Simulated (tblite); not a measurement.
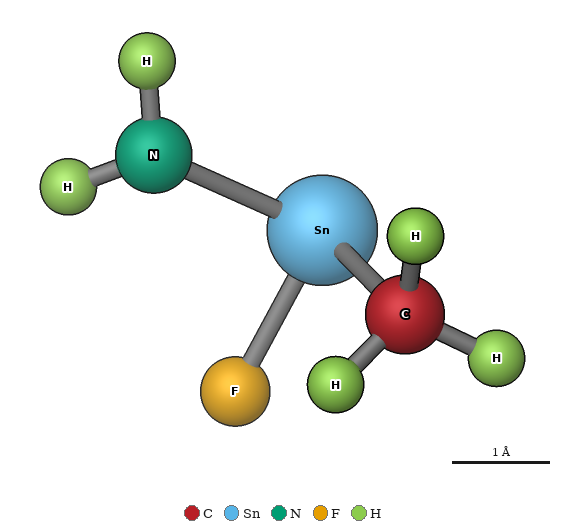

**Figure 1.** The structure as given in the input (ball-and-stick view, seen at a tilt). Sticks mark near contacts.

CH5FNSn: frequency calculation

CH5FNSn, multiplicity 2, SMILES [CH3][Sn]([NH2])[F], computed with GFN1-xTB, R-SCC (tblite 0.8.0).

The geometry was optimised with GFN1-xTB.

What the program printed:
```
E = -15.64604151 Eh, max gradient 9.75e-06 Eh/bohr
mode   frequency/cm^-1   IR/(km/mol)
   1         -85.81          0.090
   2          72.07         20.743
   3          99.70          5.765
   4         111.80          7.374
   5         146.97         26.158
   6         392.69          4.456
   7         442.41         83.017
   8         448.00         20.384
   9         485.01        232.453
  10         512.70        199.088
  11         582.72         58.229
  12         605.62        165.717
  13        1083.13         69.271
  14        1399.88         11.737
  15        1407.51          7.725
  16        1474.99         51.339
  17        3096.16         16.291
  18        3161.25          9.079
  19        3178.37          4.557
  20        3515.40         13.043
  21        3588.37          0.646
imaginary modes: 1, zero-point energy 0.058788 Eh = 1.5997 eV
```

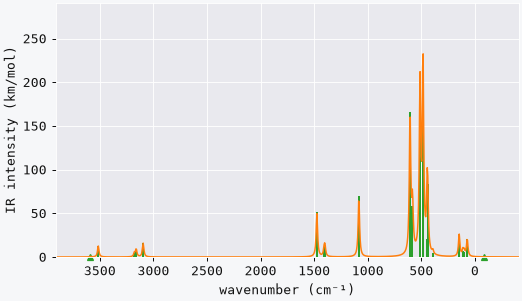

**Figure 2.** Harmonic infrared spectrum, unscaled: sticks (degenerate modes added up, dark ones marked on the axis) with a Lorentzian envelope of 16 cm⁻¹ full width, scaled to the tallest stick; imaginary modes are drawn at negative wavenumbers. 21 modes from 86i to 3588 cm⁻¹, 1 imaginary beyond 8i (86i cm⁻¹): not a clean minimum; so soft a mode can be a shallow saddle, an incomplete relaxation or noise of the force constants. The strongest line is at 485 cm⁻¹ (232 km/mol).

This output came from the following input.

Input file (job.py):
```python
"""GFN1-xTB harmonic vibrations"""
import json
import numpy as np
from tblite.interface import Calculator
from ase.data import atomic_masses

symbols = ["C", "Sn", "N", "F", "H", "H", "H", "H", "H"]
numbers = np.array([6, 50, 7, 9, 1, 1, 1, 1, 1])
positions = np.array([  # bohr
    [-0.639372, 2.808621, -0.641492],
    [-1.319206, -1.421957, -1.467285],
    [0.432687, -2.683460, 1.937691],
    [1.816953, -1.819383, -3.452146],
    [-1.447885, 3.887813, -2.175797],
    [-1.543874, 3.243573, 1.137929],
    [1.387376, 3.040275, -0.540622],
    [-0.614104, -3.211505, 3.430628],
    [1.927426, -3.843977, 1.771097],
])

xtb = Calculator("GFN1-xTB", numbers, positions, charge=0, uhf=1)
xtb.set("verbosity", 0)
xtb.set("accuracy", 0.01)
wfn = xtb.singlepoint()
h = 0.1  # bohr
n = positions.size
H, D = np.zeros((n, n)), np.zeros((n, 3))
for a in range(n):
    g, d = [], []
    for sign in (1, -1):
        x = positions.ravel().copy()
        x[a] += sign * h
        xtb.update(x.reshape(-1, 3))
        y = xtb.singlepoint()
        g.append(y.get('gradient').ravel())
        d.append(y.get('dipole'))
    H[a], D[a] = (g[0] - g[1]) / (2 * h), (d[0] - d[1]) / (2 * h)
mass = np.repeat(atomic_masses[numbers], 3)
H = (H + H.T) / 2 / np.sqrt(np.outer(mass, mass))
# project out translations and rotations
com = positions - atomic_masses[numbers] @ positions / atomic_masses[numbers].sum()
T = [np.tile(v, len(numbers)) for v in np.eye(3)] + [np.cross(com, v).ravel() for v in np.eye(3)]
U, sv, _ = np.linalg.svd((np.array(T) * np.sqrt(mass)).T)
Q = U[:, (sv > 1e-3 * sv.max()).sum():]
w, V = np.linalg.eigh(Q.T @ H @ Q)
freq = np.sign(w) * np.sqrt(np.abs(w)) * 5140.487
inten = (((Q @ V).T / np.sqrt(mass)) @ D) ** 2
inten = inten.sum(axis=1) * 974.88
print(f"E = {wfn.get('energy'):.8f} Eh, max gradient {np.abs(wfn.get('gradient')).max():.2e} Eh/bohr")
print("mode   frequency/cm^-1   IR/(km/mol)")
for i, (v, s) in enumerate(zip(freq, inten), 1):
    print(f"{i:4d} {v:14.2f} {s:14.3f}")
zpe = freq[freq > 0].sum() / 2 / 219474.63
print(f"imaginary modes: {(freq < -10).sum()}, zero-point energy {zpe:.6f} Eh = {zpe * 27.211386:.4f} eV")
out = {k: np.asarray(wfn.get(k)).tolist() for k in ("energy", "gradient", "charges", "dipole", "orbital-energies", "orbital-occupations")}
out.update(symbols=symbols, positions=(positions * 0.529177210903).tolist(), frequencies=freq.tolist(), intensities=inten.tolist(), zpe=zpe)
json.dump(out, open("results.json", "w"))
```

Launch command:
```bash
python job.py
```

Summary:

```json
{"quantity": "outcome", "value": "converged"}
{"quantity": "total energy", "value": "−15.646042 hartree"}
{"quantity": "basis functions", "value": "31"}
{"quantity": "largest force", "value": "0.001 eV/Å"}
{"quantity": "zero-point energy", "value": "0.058788 hartree"}
{"quantity": "dipole moment", "value": "5.15 D"}
{"quantity": "wavenumbers, lowest and highest", "value": "86i and 3588 cm⁻¹"}
{"quantity": "hardware", "value": "1 thread of Intel Xeon @ 2.50GHz (Skylake/Cascade Lake), 189 GiB of memory available, shared host"}
{"quantity": "wall time", "value": "1.1 s"}
{"quantity": "peak memory", "value": "0.068 GiB"}
```

Notes:

Settings noted for this run: displacement. These settings are looser than, or depart from, a standard set-up, so the numbers are not reference values for this system. Also noted for this run: no spin polarisation.
